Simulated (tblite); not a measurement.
# Geometry relaxation, with input and output: CH5AlO3

CH5AlO3, computed with GFN2-xTB geometry optimisation, gas phase (tblite 0.8.0).

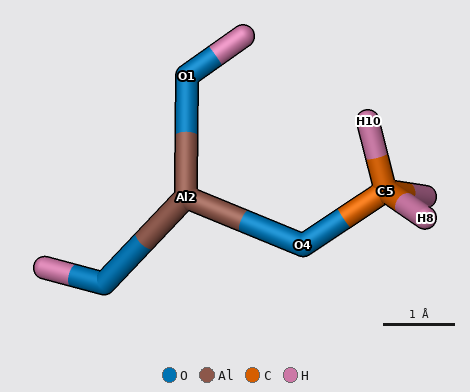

**Figure 1.** The structure as given in the input (stick view, seen at a tilt; atoms are numbered from 1 in the order of the input). Sticks mark near contacts. Bond lengths as drawn: Al–O 1.86 to 1.88 Å, C–H 1.03 to 1.05 Å, C–O 1.40 Å and H–O 0.97 to 0.98 Å.

**Results in brief**

```tsv
quantity	value
outcome	converged
total energy	−493.0998 eV
hardware	1 CPU thread, shared host
wall time	0.77 s
peak memory	0.17 GiB
```

**Input file**
```
{"job": {"kind": "relax", "xc": "GFN2-xTB", "basis": "xTB"}, "charge": 0, "multiplicity": 1}
O     -0.899796     0.734880     1.140693
Al    -1.321888    -0.920463     0.394931
O     -3.041203    -1.105628    -0.290631
O      0.051307    -1.779283    -0.565868
C      1.390332    -1.361902    -0.556242
H     -0.023269     1.154530     1.088639
H     -3.832550    -0.615726     0.015199
H      1.981996    -2.197768    -0.663177
H      1.561740    -0.733839    -1.376473
H      1.600879    -0.880626     0.332432
```

The first line tells a small driver script what to run in tblite; the rest is the geometry in Å.

Launch command:
```bash
OMP_NUM_THREADS=1 python <driver script> task.json out
```

**Output**
```
step      E/eV     max force
  0    -491.27403    2.995
  1    -491.84602    2.524
  2    -492.50904    1.200
  3    -492.62085    1.257
  4    -492.72279    0.835
  5    -492.75578    0.399
  6    -492.76703    0.349
  7    -492.77876    0.320
  8    -492.78738    0.327
  9    -492.79324    0.264
 10    -492.79857    0.263
 11    -492.80629    0.310
 12    -492.81813    0.334
 13    -492.83018    0.294
 14    -492.83633    0.242
 15    -492.84037    0.220
 16    -492.84561    0.274
 17    -492.85162    0.319
 18    -492.85757    0.263
 19    -492.86276    0.276
 20    -492.86850    0.307
 21    -492.87630    0.378
 22    -492.88819    0.474
 23    -492.89876    0.366
 24    -492.90604    0.428
 25    -492.91017    0.244
 26    -492.91581    0.228
 27    -492.92251    0.192
 28    -492.92732    0.248
 29    -492.93098    0.210
 30    -492.93626    0.232
 31    -492.94407    0.236
 32    -492.95218    0.214
 33    -492.95667    0.200
 34    -492.95977    0.210
 35    -492.96481    0.235
 36    -492.97073    0.256
 37    -492.97589    0.210
 38    -492.98199    0.209
 39    -492.98447    0.168
 40    -492.98979    0.278
 41    -492.99461    0.199
 42    -492.99851    0.205
 43    -493.00337    0.225
 44    -493.00867    0.246
 45    -493.01589    0.314
 46    -493.02339    0.339
 47    -493.03739    0.387
 48    -493.04620    0.335
 49    -493.06578    0.295
 50    -493.06329    0.340
 51    -493.07241    0.245
 52    -493.07380    0.104
 53    -493.07458    0.071
 54    -493.07536    0.059
 55    -493.07591    0.067
 56    -493.07695    0.087
 57    -493.07805    0.119
 58    -493.07939    0.098
 59    -493.08091    0.098
 60    -493.08284    0.154
 61    -493.08502    0.198
 62    -493.08671    0.155
 63    -493.08740    0.045
 64    -493.08759    0.036
 65    -493.08769    0.031
 66    -493.08781    0.026
 67    -493.08794    0.048
 68    -493.08812    0.049
 69    -493.08835    0.050
 70    -493.08861    0.045
 71    -493.08890    0.039
 72    -493.08913    0.047
 73    -493.08928    0.034
 74    -493.08937    0.033
 75    -493.08944    0.017
 76    -493.08947    0.015
 77    -493.08950    0.015
 78    -493.08952    0.015
 79    -493.08955    0.018
 80    -493.08961    0.027
 81    -493.08970    0.042
 82    -493.08982    0.045
 83    -493.08994    0.031
 84    -493.09001    0.019
 85    -493.09005    0.012
 86    -493.09006    0.011
 87    -493.09008    0.012
 88    -493.09010    0.019
 89    -493.09015    0.029
 90    -493.09026    0.042
 91    -493.09047    0.056
 92    -493.09077    0.070
 93    -493.09113    0.061
 94    -493.09136    0.026
 95    -493.09142    0.028
 96    -493.09148    0.027
 97    -493.09159    0.039
 98    -493.09197    0.071
 99    -493.09261    0.113
100    -493.09389    0.130
101    -493.09282    0.301
102    -493.09534    0.191
103    -493.09665    0.099
104    -493.09742    0.057
105    -493.09779    0.084
106    -493.09800    0.049
107    -493.09813    0.032
108    -493.09831    0.052
109    -493.09849    0.048
110    -493.09876    0.072
111    -493.09902    0.059
112    -493.09930    0.051
113    -493.09944    0.067
114    -493.09962    0.025
115    -493.09968    0.016
116    -493.09974    0.024
117    -493.09979    0.018
118    -493.09983    0.009
119    -493.09984    0.008
120    -493.09984    0.007
```

**Trajectory as extended XYZ (Å, eV, eV/Å), 21 of the 25 frames kept, from step=0 to step=120**
```
10
Properties=species:S:1:pos:R:3:forces:R:3 step=0 energy=-491.27403
O    -0.8998    0.7349    1.1407    0.2600  -2.1030  -0.7740
Al   -1.3219   -0.9205    0.3949   -0.3930   1.7820  -2.3740
O    -3.0412   -1.1056   -0.2906    1.7340   0.4940   1.7600
O     0.0513   -1.7793   -0.5659   -2.4070   0.7310   1.5020
C     1.3903   -1.3619   -0.5562   -1.7760  -0.1130  -0.3750
H    -0.0233    1.1545    1.0886   -0.9180  -0.4890   0.1160
H    -3.8326   -0.6157    0.0152    1.0630  -0.5600  -0.3130
H     1.9820   -2.1978   -0.6632    1.4240  -2.0990  -0.1360
H     1.5617   -0.7338   -1.3765    0.2500   1.1810  -1.2590
H     1.6009   -0.8806    0.3324    0.7630   1.1750   1.8540
10
Properties=species:S:1:pos:R:3:forces:R:3 step=5 energy=-492.75578
O    -0.8836    0.5666    1.0697   -0.1980   0.2330   0.1110
Al   -1.3102   -0.7621    0.1778    0.1310  -0.1510  -0.2450
O    -2.8946   -1.0742   -0.1408    0.1040  -0.2150  -0.0240
O    -0.0452   -1.6862   -0.4619   -0.0160  -0.0670  -0.2170
C     1.3265   -1.3654   -0.5414    0.0500  -0.0170   0.0630
H    -0.1113    1.1031    1.1089    0.2170   0.1930   0.1880
H    -3.7379   -0.6667   -0.0084   -0.0450  -0.0100   0.0240
H     1.9554   -2.2570   -0.6559   -0.3670  -0.1450   0.0590
H     1.5313   -0.7149   -1.3917   -0.0910   0.0580  -0.1090
H     1.6372   -0.8492    0.3632    0.2150   0.1220   0.1480
10
Properties=species:S:1:pos:R:3:forces:R:3 step=10 energy=-492.79857
O    -0.8975    0.5977    1.0606    0.0000   0.1010  -0.0950
Al   -1.2930   -0.7393    0.1435   -0.0340   0.0130   0.0950
O    -2.8748   -1.1100   -0.1335    0.0350  -0.0730  -0.0490
O    -0.0462   -1.6808   -0.4938   -0.0270   0.2220   0.0690
C     1.3271   -1.3573   -0.5348   -0.0090  -0.1040  -0.0550
H    -0.1101    1.1153    1.1547   -0.0230   0.0440   0.1450
H    -3.7139   -0.6868   -0.0078    0.0300  -0.0620   0.0120
H     1.8853   -2.2938   -0.6425    0.0100   0.0810   0.0110
H     1.5179   -0.7137   -1.3995    0.1280  -0.0850   0.0630
H     1.6729   -0.8371    0.3727   -0.1090  -0.1370  -0.1960
10
Properties=species:S:1:pos:R:3:forces:R:3 step=20 energy=-492.86850
O    -0.9564    0.7622    1.0138   -0.0400   0.0120   0.0850
Al   -1.2915   -0.6118    0.1377    0.0480  -0.1790  -0.0210
O    -2.8151   -1.1894   -0.1293    0.0660   0.1330  -0.0170
O    -0.0594   -1.5362   -0.5283    0.0250   0.1130  -0.0300
C     1.3382   -1.3925   -0.5728   -0.0430  -0.1310  -0.0340
H    -0.1913    1.1878    1.3761   -0.0730   0.0740  -0.0160
H    -3.6764   -0.8197    0.0033   -0.1010  -0.0430   0.0130
H     1.7893   -2.3880   -0.6556   -0.0430   0.0240   0.1340
H     1.6305   -0.8233   -1.4615    0.0040   0.0640   0.1420
H     1.6998   -0.8948    0.3363    0.1560  -0.0680  -0.2560
10
Properties=species:S:1:pos:R:3:forces:R:3 step=25 energy=-492.91017
O    -1.0536    0.8815    1.0466    0.1570  -0.1370   0.0850
Al   -1.2618   -0.4953    0.1212   -0.1020   0.0340   0.1990
O    -2.7630   -1.1309   -0.1032   -0.1560   0.0410  -0.1100
O    -0.0284   -1.3769   -0.5813    0.0840   0.0290   0.0800
C     1.3701   -1.4557   -0.6242    0.0470   0.1260  -0.0250
H    -0.3668    1.2960    1.5577   -0.1660   0.0070  -0.1790
H    -3.6968   -1.0029    0.0148    0.2310  -0.0100  -0.0130
H     1.6910   -2.5003   -0.6416   -0.1410  -0.0520  -0.0360
H     1.7523   -0.9473   -1.5109   -0.0310  -0.0570  -0.1590
H     1.8246   -0.9740    0.2406    0.0780   0.0190   0.1580
10
Properties=species:S:1:pos:R:3:forces:R:3 step=30 energy=-492.93626
O    -1.0800    0.8492    1.0985    0.0620   0.0910   0.2040
Al   -1.2627   -0.5041    0.1596   -0.0100  -0.0120  -0.1230
O    -2.7736   -1.0732   -0.1413   -0.0180  -0.1220  -0.0720
O     0.0000   -1.3239   -0.5644    0.1650   0.0480   0.1110
C     1.3983   -1.4592   -0.6361   -0.1180  -0.0780   0.0130
H    -0.4280    1.3637    1.5542   -0.0520   0.0060  -0.0680
H    -3.7064   -1.0459    0.0199    0.1300   0.0370  -0.0100
H     1.6465   -2.5303   -0.6419   -0.0350   0.1760  -0.0580
H     1.7767   -0.9873   -1.5516   -0.0860  -0.1170   0.0840
H     1.8967   -0.9949    0.2226   -0.0370  -0.0280  -0.0810
10
Properties=species:S:1:pos:R:3:forces:R:3 step=35 energy=-492.96481
O    -1.1286    0.8624    1.2001   -0.1540   0.0250   0.0040
Al   -1.2643   -0.4350    0.1685   -0.0170   0.1250   0.1630
O    -2.7227   -1.1068   -0.2302   -0.0170   0.0120   0.0730
O     0.0591   -1.1572   -0.5038    0.0220  -0.0090  -0.0710
C     1.4044   -1.4848   -0.6546    0.0410  -0.0300   0.0280
H    -0.5488    1.4873    1.6160   -0.0660  -0.1330  -0.0970
H    -3.6376   -1.1299    0.0268    0.2150   0.0780  -0.0560
H     1.5051   -2.5722   -0.6534    0.0630  -0.0650   0.0870
H     1.7942   -1.1125   -1.6044   -0.0840   0.0990  -0.0860
H     2.0068   -1.0572    0.1544   -0.0020  -0.1020  -0.0440
10
Properties=species:S:1:pos:R:3:forces:R:3 step=40 energy=-492.98979
O    -1.2346    0.8743    1.2797   -0.0830   0.0580  -0.0550
Al   -1.2446   -0.3900    0.2029   -0.0500  -0.1440  -0.0490
O    -2.6596   -1.1115   -0.2668    0.1150   0.0080   0.0530
O     0.1007   -1.0654   -0.4695    0.2530  -0.0600   0.1000
C     1.4112   -1.5091   -0.6730   -0.1020   0.0440  -0.0410
H    -0.6340    1.5265    1.6114    0.0140  -0.0160   0.0410
H    -3.5602   -1.1415    0.0195   -0.0740   0.0630  -0.0060
H     1.4480   -2.6047   -0.6327   -0.0610   0.1170  -0.0910
H     1.7596   -1.1620   -1.6536   -0.0040  -0.1030   0.1030
H     2.0811   -1.1223    0.1016   -0.0080   0.0320  -0.0560
10
Properties=species:S:1:pos:R:3:forces:R:3 step=50 energy=-493.06329
O    -1.3968    0.9217    1.2337   -0.0380   0.0160   0.0220
Al   -1.1952   -0.3883    0.2333   -0.2520   0.0350  -0.0100
O    -2.5479   -1.2215   -0.2657   -0.0680   0.0510   0.0850
O     0.3262   -0.7979   -0.2359   -0.0540   0.1630   0.2110
C     1.4236   -1.5204   -0.6846   -0.1090  -0.0180  -0.1190
H    -0.8165    1.5252    1.6755    0.0230   0.0350   0.0000
H    -3.4635   -1.0916   -0.0375    0.1800  -0.0420  -0.0740
H     1.2205   -2.5821   -0.6151    0.0200  -0.3280  -0.0860
H     1.6304   -1.2571   -1.7215    0.1150  -0.0170  -0.0900
H     2.2869   -1.2938   -0.0629    0.1830   0.1040   0.0610
10
Properties=species:S:1:pos:R:3:forces:R:3 step=55 energy=-493.07591
O    -1.4318    0.9315    1.2372    0.0050   0.0240   0.0040
Al   -1.1900   -0.3721    0.2370    0.0350  -0.0070   0.0260
O    -2.5168   -1.2381   -0.2632    0.0400   0.0040  -0.0160
O     0.3637   -0.7525   -0.1877   -0.0350  -0.0310   0.0380
C     1.4128   -1.5261   -0.6877    0.0410   0.0010  -0.0020
H    -0.8514    1.5311    1.6844    0.0100   0.0470   0.0040
H    -3.4298   -1.0921   -0.0532   -0.0460  -0.0390  -0.0300
H     1.1882   -2.5915   -0.6161   -0.0270  -0.0170  -0.0400
H     1.6111   -1.2748   -1.7334   -0.0390   0.0060   0.0250
H     2.3116   -1.3212   -0.0978    0.0160   0.0130  -0.0090
10
Properties=species:S:1:pos:R:3:forces:R:3 step=60 energy=-493.08284
O    -1.4290    0.9312    1.2672   -0.0020  -0.0030  -0.0620
Al   -1.1761   -0.3761    0.2723   -0.0380   0.0240   0.0440
O    -2.4913   -1.2290   -0.2832   -0.0720   0.0210   0.0630
O     0.3878   -0.7688   -0.1067   -0.0400  -0.0370  -0.0150
C     1.4062   -1.5347   -0.6822   -0.0510   0.0420  -0.0050
H    -0.8659    1.5851    1.6569    0.0180   0.0080   0.0350
H    -3.4200   -1.1261   -0.1040    0.1380  -0.0330  -0.0600
H     1.1728   -2.6016   -0.6363    0.0430   0.0590   0.0040
H     1.5492   -1.2489   -1.7263   -0.0230  -0.0130  -0.0390
H     2.3337   -1.3370   -0.1382    0.0280  -0.0690   0.0360
10
Properties=species:S:1:pos:R:3:forces:R:3 step=65 energy=-493.08769
O    -1.4281    0.9708    1.2450    0.0220   0.0080   0.0150
Al   -1.1720   -0.3654    0.2931    0.0000  -0.0080   0.0070
O    -2.4692   -1.2388   -0.2634    0.0060   0.0030   0.0130
O     0.3870   -0.7864   -0.0728    0.0180   0.0100  -0.0220
C     1.3966   -1.5360   -0.6822    0.0020  -0.0030  -0.0040
H    -0.8668    1.6012    1.6759   -0.0090  -0.0080  -0.0130
H    -3.4063   -1.1560   -0.1459    0.0030  -0.0130  -0.0170
H     1.1715   -2.6042   -0.6524   -0.0140   0.0140   0.0010
H     1.5167   -1.2335   -1.7255   -0.0060  -0.0020   0.0100
H     2.3381   -1.3576   -0.1524   -0.0220  -0.0010   0.0100
10
Properties=species:S:1:pos:R:3:forces:R:3 step=70 energy=-493.08861
O    -1.4185    0.9804    1.2501   -0.0240  -0.0270  -0.0060
Al   -1.1674   -0.3567    0.2993    0.0150   0.0090   0.0020
O    -2.4572   -1.2405   -0.2531    0.0210  -0.0080  -0.0030
O     0.3908   -0.7715   -0.0801    0.0020  -0.0190   0.0000
C     1.3914   -1.5382   -0.6842   -0.0250   0.0360   0.0090
H    -0.8703    1.6173    1.6861    0.0240   0.0110  -0.0030
H    -3.3990   -1.1873   -0.1668   -0.0140  -0.0010   0.0020
H     1.1527   -2.6035   -0.6557   -0.0130   0.0200   0.0230
H     1.5140   -1.2387   -1.7276    0.0280   0.0050   0.0000
H     2.3310   -1.3670   -0.1483   -0.0130  -0.0260  -0.0240
10
Properties=species:S:1:pos:R:3:forces:R:3 step=80 energy=-493.08961
O    -1.4224    0.9840    1.2611   -0.0070   0.0070  -0.0010
Al   -1.1598   -0.3459    0.3045    0.0040   0.0030   0.0090
O    -2.4329   -1.2509   -0.2500   -0.0030  -0.0040  -0.0110
O     0.4027   -0.7436   -0.0771    0.0260   0.0010  -0.0090
C     1.3808   -1.5354   -0.6854   -0.0100   0.0160   0.0060
H    -0.8730    1.6281    1.6860    0.0050  -0.0060  -0.0080
H    -3.3772   -1.2161   -0.1847   -0.0090  -0.0040   0.0090
H     1.1115   -2.5924   -0.6491    0.0040  -0.0060  -0.0120
H     1.5103   -1.2425   -1.7305   -0.0020   0.0010   0.0190
H     2.3276   -1.3910   -0.1552   -0.0080  -0.0070  -0.0020
10
Properties=species:S:1:pos:R:3:forces:R:3 step=85 energy=-493.09005
O    -1.4233    0.9915    1.2559   -0.0020  -0.0020   0.0020
Al   -1.1611   -0.3414    0.3025   -0.0040  -0.0040  -0.0020
O    -2.4292   -1.2508   -0.2568   -0.0040  -0.0040   0.0100
O     0.4058   -0.7325   -0.0728   -0.0090   0.0040  -0.0010
C     1.3756   -1.5319   -0.6827    0.0050  -0.0080   0.0020
H    -0.8559    1.6222    1.6777   -0.0010   0.0080  -0.0020
H    -3.3732   -1.2402   -0.1760    0.0070   0.0040  -0.0020
H     1.0932   -2.5860   -0.6598   -0.0020  -0.0020  -0.0080
H     1.5151   -1.2304   -1.7234    0.0060   0.0070   0.0010
H     2.3206   -1.4062   -0.1452    0.0040  -0.0040   0.0010
10
Properties=species:S:1:pos:R:3:forces:R:3 step=90 energy=-493.09026
O    -1.4197    0.9981    1.2543    0.0050   0.0070   0.0050
Al   -1.1624   -0.3386    0.3043    0.0080   0.0140   0.0180
O    -2.4272   -1.2544   -0.2469    0.0220  -0.0190  -0.0090
O     0.4033   -0.7291   -0.0741    0.0290  -0.0190   0.0020
C     1.3729   -1.5317   -0.6817   -0.0090   0.0290  -0.0160
H    -0.8472    1.6279    1.6713   -0.0130  -0.0050  -0.0120
H    -3.3712   -1.2581   -0.1801   -0.0410   0.0080   0.0070
H     1.0806   -2.5831   -0.6747    0.0000  -0.0010  -0.0030
H     1.5236   -1.2173   -1.7174    0.0120  -0.0060   0.0020
H     2.3147   -1.4196   -0.1354   -0.0120  -0.0080   0.0060
10
Properties=species:S:1:pos:R:3:forces:R:3 step=95 energy=-493.09142
O    -1.4144    1.0038    1.2412    0.0130  -0.0010  -0.0080
Al   -1.1758   -0.3509    0.3089    0.0060  -0.0030  -0.0040
O    -2.4470   -1.2776   -0.2119    0.0000   0.0100  -0.0030
O     0.3899   -0.7349   -0.0799    0.0030  -0.0090  -0.0050
C     1.3747   -1.5229   -0.6807    0.0020  -0.0120   0.0000
H    -0.8061    1.6280    1.6144   -0.0280   0.0030   0.0030
H    -3.3928   -1.2659   -0.1557    0.0200   0.0010   0.0150
H     1.0621   -2.5669   -0.7508    0.0040   0.0170  -0.0040
H     1.5893   -1.1536   -1.6869   -0.0040   0.0040   0.0100
H     2.2876   -1.4649   -0.0790   -0.0170  -0.0100  -0.0030
10
Properties=species:S:1:pos:R:3:forces:R:3 step=100 energy=-493.09389
O    -1.4125    1.0336    1.2198   -0.0560  -0.1070  -0.0490
Al   -1.1693   -0.3409    0.3167    0.0440   0.0610  -0.0410
O    -2.4270   -1.2947   -0.1863    0.0120  -0.0110   0.0400
O     0.3984   -0.7061   -0.0931    0.0350  -0.0590  -0.0220
C     1.3656   -1.5230   -0.6885    0.0050   0.0250   0.0270
H    -0.8248    1.6825    1.5789    0.0320   0.0440   0.0250
H    -3.3686   -1.3462   -0.0961    0.0150   0.0220   0.0020
H     0.9835   -2.5286   -0.8731   -0.0180   0.0190  -0.0310
H     1.6920   -1.0868   -1.6377   -0.0530  -0.0060   0.0320
H     2.2301   -1.5957   -0.0211   -0.0170   0.0130   0.0180
10
Properties=species:S:1:pos:R:3:forces:R:3 step=110 energy=-493.09876
O    -1.4346    1.0460    1.1852    0.0030  -0.0210  -0.0190
Al   -1.1481   -0.3397    0.3181   -0.0110  -0.0110  -0.0130
O    -2.3955   -1.3366   -0.1310    0.0410   0.0120   0.0130
O     0.4172   -0.7044   -0.0937   -0.0040  -0.0020  -0.0040
C     1.3682   -1.5309   -0.6999   -0.0080   0.0270   0.0660
H    -0.8929    1.7424    1.5295    0.0090   0.0060   0.0060
H    -3.3353   -1.3505   -0.0177   -0.0340  -0.0020   0.0010
H     0.9284   -2.4746   -1.0286    0.0140   0.0200  -0.0040
H     1.7956   -1.0166   -1.5645    0.0080  -0.0150  -0.0100
H     2.1645   -1.7409    0.0220   -0.0170  -0.0130  -0.0380
10
Properties=species:S:1:pos:R:3:forces:R:3 step=115 energy=-493.09968
O    -1.4350    1.0573    1.1680    0.0030   0.0040  -0.0010
Al   -1.1480   -0.3382    0.3181    0.0030  -0.0040   0.0030
O    -2.3880   -1.3541   -0.1033   -0.0040   0.0010  -0.0010
O     0.4195   -0.6913   -0.0968   -0.0040   0.0030  -0.0030
C     1.3638   -1.5260   -0.6996    0.0090  -0.0040  -0.0100
H    -0.8890    1.7558    1.5020   -0.0020  -0.0010  -0.0010
H    -3.3286   -1.3784    0.0075   -0.0020  -0.0010   0.0010
H     0.9040   -2.4339   -1.0945    0.0030   0.0020   0.0050
H     1.8491   -0.9920   -1.5220   -0.0060   0.0030   0.0140
H     2.1197   -1.8051    0.0402    0.0000  -0.0040  -0.0070
10
Properties=species:S:1:pos:R:3:forces:R:3 step=120 energy=-493.09984
O    -1.4352    1.0626    1.1555    0.0010  -0.0030   0.0000
Al   -1.1497   -0.3423    0.3203    0.0000   0.0020  -0.0030
O    -2.3919   -1.3616   -0.0865    0.0010  -0.0010   0.0000
O     0.4164   -0.6966   -0.0979    0.0020   0.0010   0.0000
C     1.3659   -1.5254   -0.7008   -0.0020   0.0050   0.0010
H    -0.8892    1.7658    1.4791    0.0010   0.0010   0.0010
H    -3.3317   -1.3851    0.0296   -0.0020   0.0000   0.0000
H     0.9040   -2.4102   -1.1420    0.0010  -0.0060   0.0020
H     1.8837   -0.9692   -1.4872    0.0000   0.0060  -0.0030
H     2.0953   -1.8438    0.0493   -0.0010  -0.0040   0.0020
```

Hardware used: one thread of Intel Xeon Platinum 8488C. The machine was shared with other jobs.
